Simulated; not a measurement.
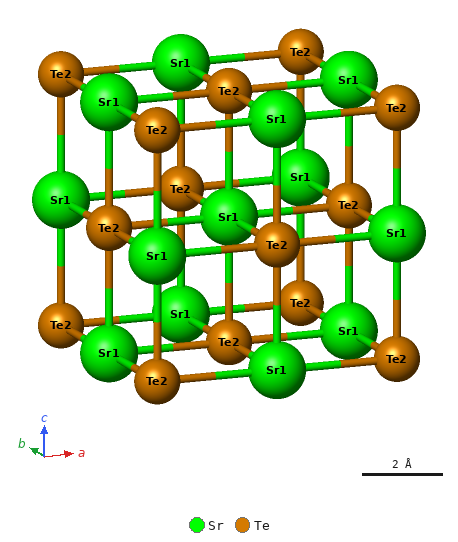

**Figure 1.** The input geometry (ball-and-stick view of the cell 4 times as large as that of the calculation, set on its symmetry axes, seen slightly off an axis; atoms are numbered from 1 in the order of the input). An atom can appear more than once, as a periodic image. Near neighbours in the periodic cell (some may lie outside the picture): Sr has 6 Te at 3.23 Å; Te has 6 Sr at 3.23 Å.

**Run report: SrTe (charge −4), single-point calculation**

System: SrTe (Fm-3m, 2 atoms in the cell, total charge −4).
Method: DFT, PBE, plane waves, PAW, no spin polarisation.

The structure was built on a prototype by a generator; it need not be a known phase. Some settings of this run were made unusual or wrong on purpose. Figures and captions count atoms from 1; the log counts them from 0 in places.

## Input
```yaml
crystal:
  lattice:
    - [0.0, 3.2349999084, 3.2349999084]
    - [3.2349999084, 0.0, 3.2349999084]
    - [3.2349999084, 3.2349999084, 0.0]
  atoms:
    - { symbol: Sr, position: [0.5, 0.5, 0.5] }
    - { symbol: Te, position: [0.0, 0.0, 0.0] }
basis:
  ecutwfc: 420
  ecutrho_ratio: 4
kpoints:
  mp_grid: { grid: [6, 6, 6] }
hamiltonian:
  xc: pbe
scf:
  occupations: { method: gaussian, width: 0.05 }
  max_iter: 50
output:
  forces: true
  stress: true
total_charge: -4
```

Machine: 4 threads of Intel Xeon (Sapphire Rapids), 32 GiB of memory available, shared host.

Run as:
```bash
dft run input.yaml --threads 4 --pin off --max-ram 8192MiB --backend cpu --events-out ev --progress --plain --runs-dir out
```

## Log
```
Engine: dft, x86_64-unknown-linux-gnu
Pseudopotentials: kind: paw
Pseudopotential: Sr, paw, valence charge 10, recommended cutoff 420 eV (normal), Sr.paw
Pseudopotential: Te, paw, valence charge 16, recommended cutoff 420 eV (normal), Te.paw
Functional definition: PBE
  parameter kappa = 0.804
  parameter beta = 0.06672455060314922
  exchange = pbe_x(kappa = kappa, mu = beta*pi^2/3)
  correlation = pbe_c(beta = beta)
Crystal: 2 atoms, lattice volume = 67.710 Å³
Basis set: ecut = 420 eV, 1363 PW (Γ), exchange–correlation on 64×64×64 points (8 copies of the dense FFT grid, shifted against one another)
Bands: 19, of which v1, the nominal top of the filled ones, is band 15 counted from 1 (14 counted from 0)
Symmetry: 48 space group operations
Space group: Fm-3m (ITA 225), of the structure as read, at distance tolerance 4.1e-5 Å
k-points: 16 of 216
Non-local potential: Sr, projectors of the file, l = 0: 3, l = 1: 2, l = 2: 2
Non-local potential: Te, projectors of the file, l = 0: 2, l = 1: 2, l = 2: 2, l = 3: 2
PAW form: soft (Blöchl's): semilocal exchange-correlation on the pseudo side does not see the compensation charge
PAW one-centre angular grid: Sr, 110 points (default); XC on 64 Gauss nodes
PAW one-centre angular grid: Te, 590 points (default); XC on 64 Gauss nodes
Initial density: superposition of atomic densities (neutral atoms scaled as one to the charged cell's electrons: chi_scale 0, normalization atom), corrected by the library's trained network
Initial wavefunctions: pseudopotential atomic-orbital guess
Functional: x = pbe(κ = 0.804, μ = 0.2195149727645171), c = pbe(β = 0.06672455060314922)
SCF iter   1: F=—  HF=-10526.233040 eV  |F-HF|=—  |Δ(HF+E_count)|=         —  Δρ=3.00e-1  dr2=9.51e1  ethr=1.77e-3  ⟨swp⟩=6.8  Hψ=4129  notcnv=0  defer=5
automatic band count: the SCF goes on with 23 bands, as 19 were too few: the levels above may hold too much charge
preconditioner: auto → Kerker (q_TF=auto, 2.382 Å⁻¹)  [metal: Δε(μ)=0.051 eV  Ē_g=15.148 eV  σ=0.050 eV  W_gap=0.47  n_scr=14 (ndim 8)  ℏωp=23.9 eV  f_vac=0.000  D(μ)=4.01/eV (n_scr^D=50)]
SCF iter   2: F=—  HF=-10496.650957 eV  |F-HF|=—  |Δ(HF+E_count)|=    2.96e1  Δρ=1.41e-1  dr2=2.69e1  ethr=1.77e-3  ⟨swp⟩=3.9  Hψ=1198  notcnv=0  defer=46
preconditioner: auto → none  [insulator: Δε(μ)=0.141 eV  Ē_g=13.148 eV  σ=0.050 eV  W_gap=0.83  n_scr=14 (ndim 8)  ℏωp=19.1 eV  f_vac=0.000  D(μ)=0.82/eV (n_scr^D=0)  ε∞_Penn≈3.1]
SCF iter   3: F=—  HF=-10484.512269 eV  |F-HF|=—  |Δ(HF+E_count)|=    1.21e1  Δρ=3.14e-2  dr2=3.49e-1  ethr=1.77e-3  ⟨swp⟩=5.0  Hψ=1121  notcnv=0  defer=44
SCF iter   4: F=—  HF=-10484.331643 eV  |F-HF|=—  |Δ(HF+E_count)|=   1.81e-1  Δρ=8.29e-3  dr2=2.45e-2  ethr=1.16e-3  ⟨swp⟩=2.8  Hψ=609  notcnv=0  defer=33
SCF iter   5: F=—  HF=-10484.319005 eV  |F-HF|=—  |Δ(HF+E_count)|=   1.26e-2  Δρ=8.47e-4  dr2=9.72e-4  ethr=8.17e-5  ⟨swp⟩=2.6  Hψ=639  notcnv=0  defer=33
SCF iter   6: F=—  HF=-10484.318688 eV  |F-HF|=—  |Δ(HF+E_count)|=   3.18e-4  Δρ=2.62e-4  dr2=5.83e-5  ethr=3.24e-6  ⟨swp⟩=2.1  Hψ=509  notcnv=0  defer=33
SCF iter   7: F=—  HF=-10484.318681 eV  |F-HF|=—  |Δ(HF+E_count)|=   7.01e-6  Δρ=7.38e-5  dr2=2.64e-6  ethr=1.94e-7  ⟨swp⟩=2.4  Hψ=453  notcnv=0  defer=33
SCF iter   8: F=-10484.318680 eV  HF=-10484.318680 eV  |F-HF|=5.39e-8  |Δ(HF+E_count)|=   5.45e-7  Δρ=1.54e-5  dr2=9.23e-8  ethr=3.33e-10  ⟨swp⟩=12.4  Hψ=2809  notcnv=0
SCF 1 converged in 8 iterations: F = -10484.318680 eV  dr2 = 9.23e-8
  greatest PAW one-centre occupation: 0.999 electrons in one spin orbital (limit 2), on the Te atom at site 1 (counted from 0), in its partial waves of l = 2
SCF converged after 8 iterations
Free energy (F): -10484.318680 eV
Harris-Foulkes:  -10484.318680 eV  (|F-HF|=5.39e-8)
Internal energy: -10484.310650 eV  (E = F + TS)
E sigma→0 (E₀):  -10484.314665 eV
Entropy (-TS):   -0.008030 eV (-4.015 meV/atom)
Fermi energy:    11.521075 eV
--- Per-component energies (eV) ---
  E_band       = -327.215633
  E_kinetic    = 485.192996
  E_local      = -1961.359130  (includes V_loc(G=0)·N_el)
  E_nonlocal   = -103.995400
  E_hartree    = 995.226110
  E_xc         = -336.987225
  E_vxc        = -317.864515  (∫ρ·V_xc dr)
  E_paw        = -7358.011905  (= ΣΔE_a)
  E_vpaw       = -419.644604  (= ΣTr[D̂ρ^β])
  E_aug_tail   = -0.000161  (compensation charges beyond the density's cutoff)
  E_ewald      = -2204.375935
  E_smearing   = -0.008030  (= −TS)
  E_closure    = 0.000000  (closes the sum)
  E_deformation_potential = -58.823297  (in the stress; not in F)
  Σ components = -10484.318680   (vs F -10484.318680, Δ=0.00e0)
--- Forces (eV/Å), atoms counted from 1 ---
  atom   1  Sr    -0.00000000     0.00000000    -0.00000000
  atom   2  Te    -0.00000000     0.00000000    -0.00000000
  max |Σ_I F_I| component: 3.29e-30 eV/Å
--- Stress (GPa, compression-positive) ---
      -17.750931       0.000000      -0.000000
        0.000000     -17.750931      -0.000000
       -0.000000       0.000000     -17.750931
  P = ⅓ Tr σ = -17.7509 GPa (-177.509 kbar)
```

## What the run reported

```json
{"quantity": "outcome", "value": "converged"}
{"quantity": "space group (tolerance 0.01 Å)", "value": "Fm-3m (225)"}
{"quantity": "electrons treated", "value": "30"}
{"quantity": "free energy", "value": "−10484.3187 eV"}
{"quantity": "Fermi energy", "value": "11.521 eV"}
{"quantity": "pressure", "value": "−17.75 GPa"}
{"quantity": "largest force (length of the vector)", "value": "under 0.001 eV/Å"}
{"quantity": "wall time", "value": "0.64 s (CPU time 1.7 s)"}
{"quantity": "peak memory", "value": "0.4 GiB"}
```

## What went wrong

A setting was made wrong on purpose: a charge that the system can't hold (`total_charge`). The cell cannot bind or give up so many electrons; the background charge dominates. The program still converged, but the numbers can't be taken as results for the intended system. The cell is charged and computed with a neutralising background, so its energy and pressure depend on the cell and aren't those of a real crystal.
